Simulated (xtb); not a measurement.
# Frequency calculation of BSiH₅O₂ (part 1 of 2)

System: BSiH₅O₂, SMILES OB(O)[SiH3].
Method: GFN2-xTB (xtb 6.7.1).

The geometry was optimised with GFN2-xTB.

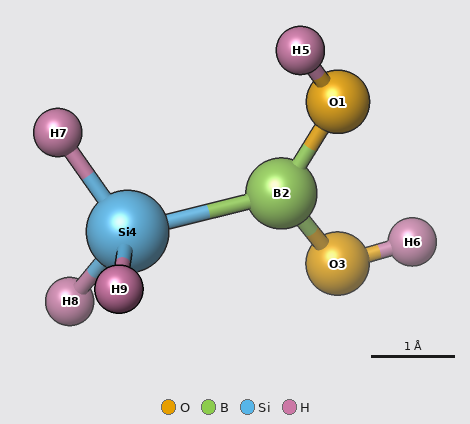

**Figure 1.** The input geometry (ball-and-stick view, seen at a tilt; atoms are numbered from 1 in the order of the input).

### The input (struc.xyz)
```
9
start
O      0.203869     1.386943    -1.139323
B      0.492123     0.467015    -0.170666
O      1.714655     0.566321     0.391849
Si    -0.716346    -0.956130     0.473650
H     -0.653115     1.342178    -1.558255
H      2.261445     1.279657     0.053293
H     -1.602276    -1.462514    -0.594372
H     -0.047645    -2.132769     1.033387
H     -1.652720    -0.490701     1.510436
```

### File .CHRG
```
0
```

### File .UHF
```
0
```

### File xtb.inp
```
$symmetry
   desy=0.001
$end
```

Machine: 1 thread of Intel Xeon @ 2.70GHz, 189 GiB of memory available, shared host.

Launched with:
```bash
xtb --gfn 2 -I xtb.inp --hess --parallel 1 -- struc.xyz | tee struc.out
```

### The program's output
```
* xtb version 6.7.1
   ID    Z sym.   atoms
    1    8 O      1, 3
    2    5 B      2
    3   14 Si     4
    4    1 H      5-9

           -------------------------------------------------
          |                Calculation Setup                |
           -------------------------------------------------

          program call               : xtb --gfn 2 -I xtb.inp --hess --parallel 1 -- struc.xyz
          coordinate file            : struc.xyz
          omp threads                :                     1

           -------------------------------------------------
          |                 G F N 2 - x T B                 |
           -------------------------------------------------

      * Hamiltonian:
        H0-scaling (s, p, d)           1.850000    2.230000    2.230000
        zeta-weighting                 0.500000
      * Dispersion:
        s8                             2.700000
        a1                             0.520000
        a2                             5.000000
        s9                             5.000000
      * Repulsion:
        kExp                           1.500000    1.000000
        rExp                           1.000000
      * Coulomb:
        alpha                          2.000000
        third order                    shell-resolved
        anisotropic                    true
        a3                             3.000000
        a5                             4.000000
        cn-shift                       1.200000
        cn-exp                         4.000000
        max-rad                        5.000000

          ...................................................
          :                      SETUP                      :
          :.................................................:
          :  # basis functions                  27          :
          :  # atomic orbitals                  26          :
          :  # shells                           14          :
          :  # electrons                        24          :
          :  max. iterations                   250          :
          :  Hamiltonian                  GFN2-xTB          :
          :  restarted?                      false          :
          :  GBSA solvation                  false          :
          :  PC potential                    false          :
          :  electronic temp.          300.0000000     K    :
          :  accuracy                    1.0000000          :
          :  -> integral cutoff          0.2500000E+02      :
          :  -> integral neglect         0.1000000E-07      :
          :  -> SCF convergence          0.1000000E-05 Eh   :
          :  -> wf. convergence          0.1000000E-03 e    :
          :  Broyden damping             0.4000000          :
          :  net charge                          0          :
          :  unpaired electrons                  0          :
          ...................................................

 iter      E             dE          RMSdq      gap      omega  full diag
   1    -13.6531129 -0.136531E+02  0.735E+00    4.33       0.0  T
   2    -13.7871516 -0.134039E+00  0.516E+00    4.18       1.0  T
   3    -13.7984330 -0.112814E-01  0.249E+00    4.24       1.0  T
   4    -13.7985773 -0.144261E-03  0.188E+00    4.35       1.0  T
   5    -13.8059526 -0.737528E-02  0.113E+00    4.36       1.0  T
   6    -13.8083080 -0.235543E-02  0.705E-02    4.35       1.0  T
   7    -13.8083488 -0.408208E-04  0.807E-02    4.35       1.0  T
   8    -13.8083684 -0.195343E-04  0.250E-02    4.35       1.3  T
   9    -13.8083705 -0.218348E-05  0.303E-03    4.35      11.0  T
  10    -13.8083705  0.111051E-07  0.137E-03    4.35      24.4  T
  11    -13.8083705 -0.331796E-08  0.141E-03    4.35      23.7  T
  12    -13.8083706 -0.112263E-07  0.273E-04    4.35     122.1  T
  13    -13.8083706 -0.340403E-09  0.435E-05    4.35     765.8  T

   *** convergence criteria satisfied after 13 iterations ***

         #    Occupation            Energy/Eh            Energy/eV
      -------------------------------------------------------------
         1        2.0000           -0.7065388             -19.2259
       ...           ...                  ...                  ...
         6        2.0000           -0.5121282             -13.9357
         7        2.0000           -0.5092244             -13.8567
         8        2.0000           -0.4807215             -13.0811
         9        2.0000           -0.4570117             -12.4359
        10        2.0000           -0.4168134             -11.3421
        11        2.0000           -0.4153602             -11.3025
        12        2.0000           -0.3705017             -10.0819 (HOMO)
        13                         -0.2107753              -5.7355 (LUMO)
        14                         -0.1747336              -4.7547
        15                         -0.1400157              -3.8100
        16                         -0.1356891              -3.6923
        17                         -0.0843421              -2.2951
       ...                                ...                  ...
        26                          0.7402629              20.1436
      -------------------------------------------------------------
                  HL-Gap            0.1597264 Eh            4.3464 eV
             Fermi-level           -0.2906385 Eh           -7.9087 eV

 SCC (total)                   0 d,  0 h,  0 min,  0.008 sec
 SCC setup                      ...        0 min,  0.000 sec (  1.288%)
 Dispersion                     ...        0 min,  0.000 sec (  0.638%)
 classical contributions        ...        0 min,  0.000 sec (  0.219%)
 integral evaluation            ...        0 min,  0.001 sec ( 14.057%)
 iterations                     ...        0 min,  0.004 sec ( 52.947%)
 molecular gradient             ...        0 min,  0.002 sec ( 29.236%)
 printout                       ...        0 min,  0.000 sec (  1.487%)

         :::::::::::::::::::::::::::::::::::::::::::::::::::::
         ::                     SUMMARY                     ::
         :::::::::::::::::::::::::::::::::::::::::::::::::::::
         :: total energy             -13.713356928048 Eh    ::
         :: gradient norm              0.000047906296 Eh/a0 ::
         :: HOMO-LUMO gap              4.346375787084 eV    ::
         ::.................................................::
         :: SCC energy               -13.808367209263 Eh    ::
         :: -> isotropic ES            0.078586288154 Eh    ::
         :: -> anisotropic ES          0.002370373050 Eh    ::
         :: -> anisotropic XC          0.000393728036 Eh    ::
         :: -> dispersion             -0.004074876590 Eh    ::
         :: repulsion energy           0.095010281214 Eh    ::
         :: add. restraining           0.000000000000 Eh    ::
         :: total charge              -0.000000000000 e     ::
         :::::::::::::::::::::::::::::::::::::::::::::::::::::

           -------------------------------------------------
          |                Numerical Hessian                |
           -------------------------------------------------
step length          :   0.00500
SCC accuracy         :   0.30000
Hessian scale factor :   1.00000
frozen atoms in %    :   0.00000    0
RMS gradient         :   0.00005
estimated CPU  time      0.01 min

writing file <hessian>.

 projected vibrational frequencies (cm⁻¹)
eigval :       -0.00    -0.00    -0.00     0.00     0.00     0.00
eigval :       -4.68   190.60   304.02   353.36   510.05   548.41
eigval :      570.04   574.14   672.89   810.81   812.96   830.64
eigval :      950.41   965.21  1206.13  1265.77  2153.39  2190.18
eigval :     2257.73  3560.71  3659.61
           -------------------------------------------------
          |                Property Printout                |
           -------------------------------------------------

    * Orbital Energies and Occupations

         #    Occupation            Energy/Eh            Energy/eV
      -------------------------------------------------------------
         1        2.0000           -0.7065387             -19.2259
         2        2.0000           -0.6895572             -18.7638
         3        2.0000           -0.6845010             -18.6262
         4        2.0000           -0.5916139             -16.0986
         5        2.0000           -0.5769112             -15.6986
         6        2.0000           -0.5121281             -13.9357
         7        2.0000           -0.5092243             -13.8567
         8        2.0000           -0.4807215             -13.0811
         9        2.0000           -0.4570117             -12.4359
        10        2.0000           -0.4168134             -11.3421
        11        2.0000           -0.4153602             -11.3025
        12        2.0000           -0.3705014             -10.0819 (HOMO)
        13                         -0.2107751              -5.7355 (LUMO)
        14                         -0.1747336              -4.7547
        15                         -0.1400155              -3.8100
        16                         -0.1356889              -3.6923
        17                         -0.0843421              -2.2951
        18                         -0.0317739              -0.8646
        19                          0.1025106               2.7895
        20                          0.1584483               4.3116
        21                          0.4040749              10.9954
        22                          0.4776882              12.9986
        23                          0.5123850              13.9427
       ...                                ...                  ...
        26                          0.7402629              20.1436
      -------------------------------------------------------------
                  HL-Gap            0.1597263 Eh            4.3464 eV
             Fermi-level           -0.2906383 Eh           -7.9087 eV

     #   Z          covCN         q      C6AA      α(0)
     1   8 O        1.593    -0.493    22.782     6.441
     2   5 B        2.509     0.356    17.781     7.340
     3   8 O        1.594    -0.471    22.313     6.375
     4  14 Si       3.683     0.369   100.555    19.211
     5   1 H        0.806     0.291     0.749     1.359
     6   1 H        0.805     0.303     0.712     1.325
     7   1 H        0.914    -0.129     6.721     4.055
     8   1 H        0.918    -0.109     5.899     3.799
     9   1 H        0.916    -0.117     6.187     3.891

 Mol. C6AA /au·bohr⁶  :       1062.886163
 Mol. C8AA /au·bohr⁸  :      33878.867031
 Mol. α(0) /au        :         53.795067
```
